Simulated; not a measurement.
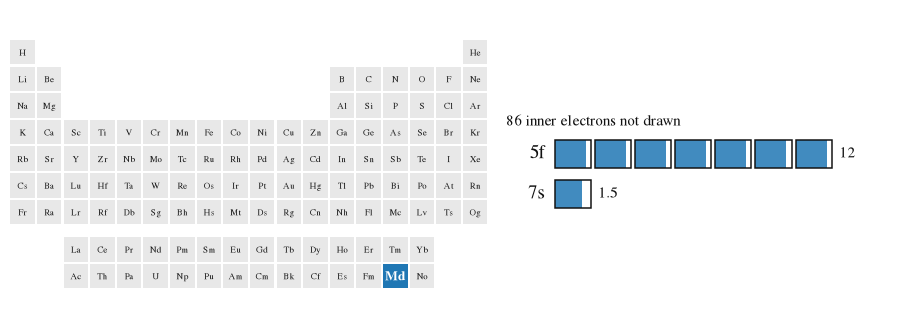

*Left, the place of mendelevium in the periodic table; right, the outer shells as the input fills them: a box for each of the 2l + 1 orbitals, shaded by the share of the shell that is filled, with the electron count at the right.*

# Atomic calculation, with input and output: Md (charge +1.5)

System: Md with charge +1.5 in the configuration [Rn] 5f12 7s1.5.
Method: scalar-relativistic Kohn-Sham, PBE, spin-unpolarised, spherical densities, finite nucleus (the in-house radial solver).

### Key numbers

```tsv
quantity	value
outcome	converged
total energy	−35607.7432 hartree
kinetic energy	43749.6608 hartree
electron–nucleus energy	−91816.1397 hartree
Hartree energy	13018.9538 hartree
exchange–correlation energy	−560.218137 hartree
radius at density 0.001 e/bohr³	4.37 bohr
SCF iterations	16
hardware	1 CPU thread, shared host
```

### Input file
```
Z 101
configuration [Rn] 5f12 7s1.5
relativity scalar-relativistic
functional pbe,pbe
spin unpolarised
nucleus finite rms 5.8921 fm
c 137.035999084
```

Energies in input and log are in hartree, lengths in bohr (the nuclear radius in fm).

### The program's output
```
1s      1   2.0000       -5373.76167029
2s      1   2.0000       -1043.22342536
2p      1   6.0000        -834.76558569
3s      1   2.0000        -271.44699417
3p      1   6.0000        -214.77963432
3d      1  10.0000        -172.52172636
4s      1   2.0000         -73.17777671
4p      1   6.0000         -54.74002991
4d      1  10.0000         -38.63524108
4f      1  14.0000         -22.45410612
5s      1   2.0000         -17.34229081
5p      1   6.0000         -11.40927679
5d      1  10.0000          -5.86449825
5f      1  12.0000          -0.82663477
6s      1   2.0000          -2.87690944
6p      1   6.0000          -1.49612592
7s      1   1.5000          -0.52946730
Etot -35607.74320662223
Ekin 43749.66079663616
Encl -91816.13968486877
Eh 13018.953818220216
Exc -560.2181366098371
err 1.058318181851687e-08
it 16
```

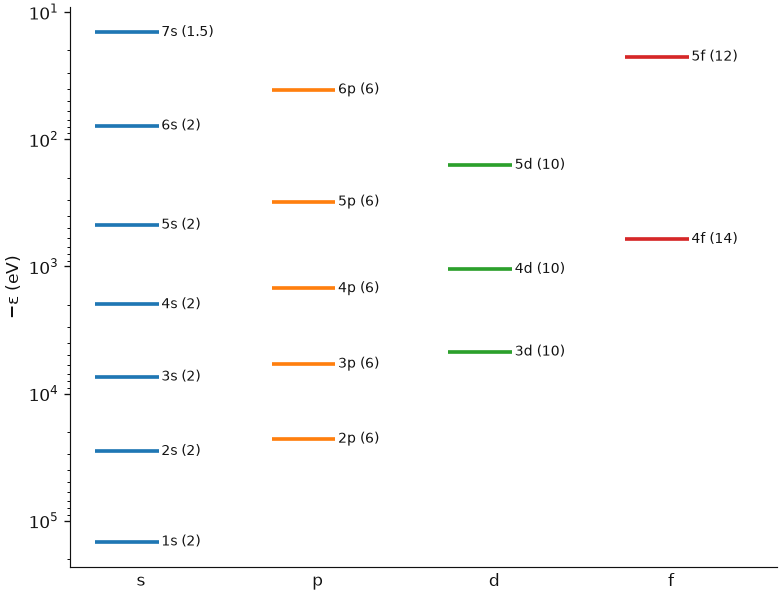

*All occupied levels, on a logarithmic scale of binding energy, are drawn (occupations in brackets).*

The highest occupied level is 7s at −14.4 eV. The highest 6 occupied levels, from the top down, are 7s (−14.4 eV), 5f (−22.5 eV), 6p (−40.7 eV), 6s (−78.3 eV), 5d (−159.6 eV), 5p (−310.5 eV).

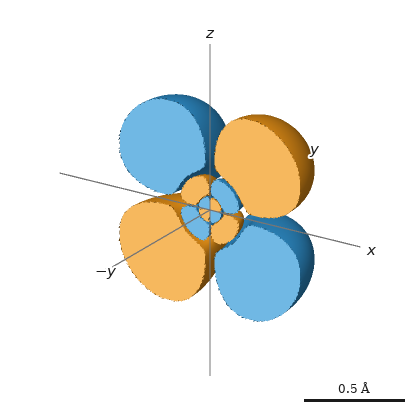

*One occupied orbital is shown. The surface of constant |ψ| that holds about 90 % of the electron is drawn, orange where ψ is positive and blue where it is negative, with the half in front of the xz plane cut away and the cut face painted. The radial function comes from the spherical calculation and is multiplied by a real spherical harmonic; the overall sign is chosen so that the largest lobe of P(r) is positive; at the scalar-relativistic level it is the large component.*

It is 5d(xz). It has the nodal planes xy and yz and 2 radial nodes, at r = 0.138 and 0.368 bohr. The outermost maximum of P² lies at 0.666 bohr, ⟨r⟩ = 0.728 bohr, 90 % of the charge lies within 1.06 bohr, and the eigenvalue is −159.6 eV, with 10 electrons in the shell.

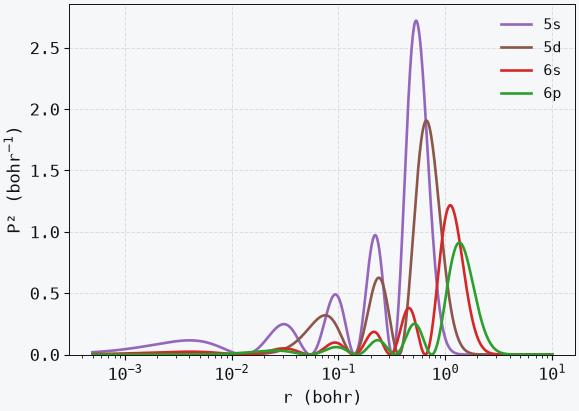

*The radial probability densities P² of 6s, 6p, 5d and 5s.*

5s: outer maximum at 0.533 bohr, ⟨r⟩ = 0.556 bohr, 4 nodes, eigenvalue −471.9 eV; 5d: outer maximum at 0.666 bohr, ⟨r⟩ = 0.728 bohr, 2 nodes, eigenvalue −159.6 eV; 6s: outer maximum at 1.11 bohr, ⟨r⟩ = 1.22 bohr, 5 nodes, eigenvalue −78.3 eV; 6p: outer maximum at 1.36 bohr, ⟨r⟩ = 1.54 bohr, 4 nodes, eigenvalue −40.7 eV.

Timing: the run behind this took 0.18 s (wall time) on one thread (processor not recorded).
